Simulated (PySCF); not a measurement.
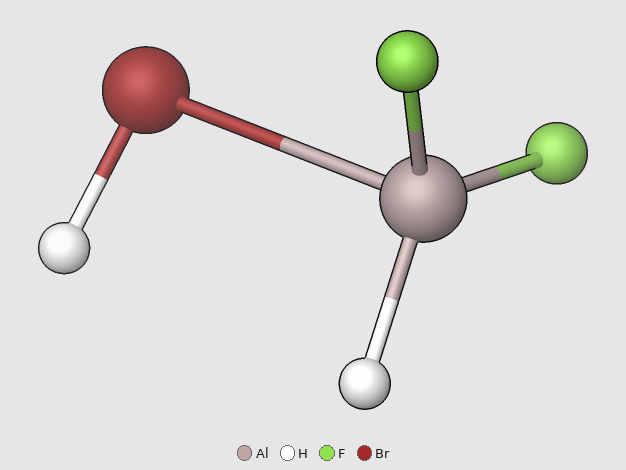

The computed structure is the end point of a PBE0-D4/def2-TZVP optimisation. No frequency run is at hand to confirm it as a minimum. Level of theory: RHF-CCSD(T), frozen core/def2-TZVPP, density fitting (PySCF 2.14.0).

### What is the T1 diagnostic?

0.010.

Time and hardware: the CCSD(T)/def2-TZVPP run behind this (6 atoms in its input) needed 1.8 min of wall time on 4 threads of AMD EPYC 9R45. The host was shared, so the time is rough.
